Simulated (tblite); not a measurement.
**[VHCl5O]4− ([V(OH)Cl5]4-) at GFN2-xTB (GB ε = 24.5, born kernel still)**

Aim: the energy difference between two shapes of [VHCl5O]4− ([V(OH)Cl5]4-) at GFN2-xTB (GB ε = 24.5, born kernel still), from 2 runs. The job is set up through a Python script.

The calculation is run with tblite 0.8.0.

10 further runs of the same task are left out: 5 that didn't finish, 5 set aside as unsound or not needed.

## Step 1: The system as given

[VHCl5O]4−: 8 atoms, total charge -4, spin state quartet. As SMILES, `[OH][V-4]([Cl])([Cl])([Cl])([Cl])[Cl]`. Geometry: a GFN2-xTB relaxation, a rough one for these elements and not checked as a minimum. This is one conformer, not always the lowest.

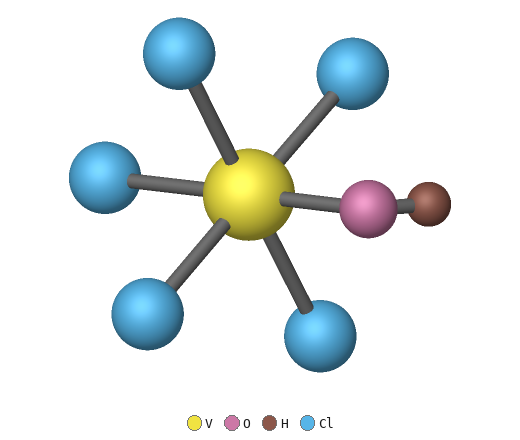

The structure, seen from a chosen angle (vanadium yellow, oxygen pink, hydrogen brown, chlorine blue).

## Step 2: The polarisability at GFN2-xTB (GB ε = 24.5, born kernel still)

File geom.xyz:

```xyz
8

V      0.104100    -0.076820    -0.241730
O      0.082470    -0.041500     1.835960
H     -0.674840     0.501260     2.102550
Cl     0.090110    -0.069830    -2.795000
Cl     2.604380    -0.120600    -0.258800
Cl    -2.411740    -0.049500    -0.181720
Cl     0.114910     2.438010    -0.214530
Cl     0.090600    -2.581020    -0.246750
```

File job.py:

```python
import json
import numpy as np
from tblite.interface import Calculator
from tblite.library import ffi
from tblite.interface import symbols_to_numbers

symbols = list(map(str, np.loadtxt("geom.xyz", skiprows=2, usecols=0, dtype=str, ndmin=1)))
numbers = np.array(symbols_to_numbers(symbols))
positions = np.loadtxt("geom.xyz", skiprows=2, usecols=(1, 2, 3), ndmin=2) / 0.529177210903

def dipole(field):
    calc = Calculator("GFN2-xTB", numbers, positions, charge=-4, uhf=3)
    calc.set("verbosity", 0)
    calc.set("accuracy", 0.01)
    calc.add("gb-solvation", 24.5, "still")
    calc.add("electric-field", ffi.new("double[3]", list(field)))
    return calc.singlepoint()

F = 0.001  # field step, atomic units
sp = dipole([0.0, 0.0, 0.0])
alpha = np.array([(dipole(F * v).get('dipole') - dipole(-F * v).get('dipole')) / (2 * F) for v in np.eye(3)])
print(f"E = {sp.get('energy'):.8f} Eh")
print("polarizability tensor (bohr^3)")
for row in alpha:
    print("".join(f"{v:12.4f}" for v in row))
w = np.linalg.eigvalsh((alpha + alpha.T) / 2)
print("principal values", np.round(w, 3), " isotropic %.3f" % w.mean())
out = {k: np.asarray(sp.get(k)).tolist() for k in ("energy", "gradient", "charges", "dipole", "orbital-energies", "orbital-occupations")}
out.update(symbols=symbols, positions=(positions * 0.529177210903).tolist(), alpha=alpha.tolist())
json.dump(out, open("results.json", "w"))
```

Run with:

```bash
$ python job.py
```

Standard output:

```text
E = -30.81865822 Eh
polarizability tensor (bohr^3)
    162.7194     -1.2632     -1.9345
     -1.2630    161.8522      1.3111
     -1.9348      1.3114    143.6269
principal values [143.357 160.951 163.891]  isotropic 156.066
```

It took 0.22 s on 1 thread of Intel Xeon Platinum 8488C (Sapphire Rapids), shared host.

## Step 3: The distorted shape

File molecule.xyz:

```xyz
8
[V(OH)Cl5]4-
V      0.342693     0.260919    -0.432671
O      0.034520     0.038169     1.800399
H     -0.923746     0.407766     1.922791
Cl    -0.020724    -0.093150    -2.640437
Cl     2.559904    -0.217264    -0.097400
Cl    -2.345768    -0.102051    -0.137448
Cl     0.206430     2.599009    -0.117959
Cl     0.109615    -2.733962    -0.241637
```

File xtb_job.py:

```python
"""GFN2-xTB finite-field polarizability"""
import json
import numpy as np
from tblite.interface import Calculator
from tblite.library import ffi
from tblite.interface import symbols_to_numbers

symbols = list(map(str, np.loadtxt("molecule.xyz", skiprows=2, usecols=0, dtype=str, ndmin=1)))
numbers = np.array(symbols_to_numbers(symbols))
positions = np.loadtxt("molecule.xyz", skiprows=2, usecols=(1, 2, 3), ndmin=2) / 0.5291772

def dipole(field):
    xtb = Calculator("GFN2-xTB", numbers, positions, charge=-4, uhf=3)
    xtb.set("verbosity", 0)
    xtb.set("accuracy", 0.01)
    xtb.add("gb-solvation", 24.5, "still")
    xtb.add("electric-field", ffi.new("double[3]", list(field)))
    return xtb.singlepoint()

F = 0.001  # field step, atomic units
sp = dipole([0.0, 0.0, 0.0])
alpha = np.array([(dipole(F * v).get('dipole') - dipole(-F * v).get('dipole')) / (2 * F) for v in np.eye(3)])
print(f"E = {sp.get('energy'):.8f} Eh")
print("polarizability tensor (bohr^3)")
for row in alpha:
    print("".join(f"{v:12.4f}" for v in row))
w = np.linalg.eigvalsh((alpha + alpha.T) / 2)
print("principal values", np.round(w, 3), " isotropic %.3f" % w.mean())
out = {k: np.asarray(sp.get(k)).tolist() for k in ("energy", "gradient", "charges", "dipole", "orbital-energies", "orbital-occupations")}
out.update(symbols=symbols, positions=(positions * 0.529177210903).tolist(), alpha=alpha.tolist())
json.dump(out, open("results.json", "w"))
```

Run with:

```bash
$ python xtb_job.py
```

Standard output:

```text
E = -30.79149707 Eh
polarizability tensor (bohr^3)
    166.1276     -2.6450      0.1803
     -2.6442    166.4476      2.0525
      0.1804      2.0527    148.7551
principal values [148.507 163.792 169.032]  isotropic 160.443
```

It took 0.24 s on 1 thread of Intel Xeon Platinum 8488C (Sapphire Rapids), shared host.

## Step 4: Summary of results

At GFN2-xTB (GB ε = 24.5, born kernel still):

```
                                              quantity         value
                             first shape: total energy  -30.81866 Eh
    first shape: HOMO energy (as the program lists it)      -7.23 eV
    first shape: LUMO energy (as the program lists it)      -6.31 eV
                 first shape: largest force on an atom    0.244 eV/Å
               first shape: mean static polarisability   156.1 bohr³
                         distorted shape: total energy  -30.79150 Eh
distorted shape: HOMO energy (as the program lists it)      -7.32 eV
distorted shape: LUMO energy (as the program lists it)      -6.65 eV
             distorted shape: largest force on an atom    2.305 eV/Å
           distorted shape: mean static polarisability   160.4 bohr³
                energy change with the atoms displaced      0.739 eV
```

In words: With the atoms displaced the energy rises by 0.74 eV (71.3 kJ/mol). The first shape isn't relaxed at this level, so the change isn't measured from a minimum. Mulliken charges (distorted shape) run from -0.86 on Cl8 to +0.31 on V1.
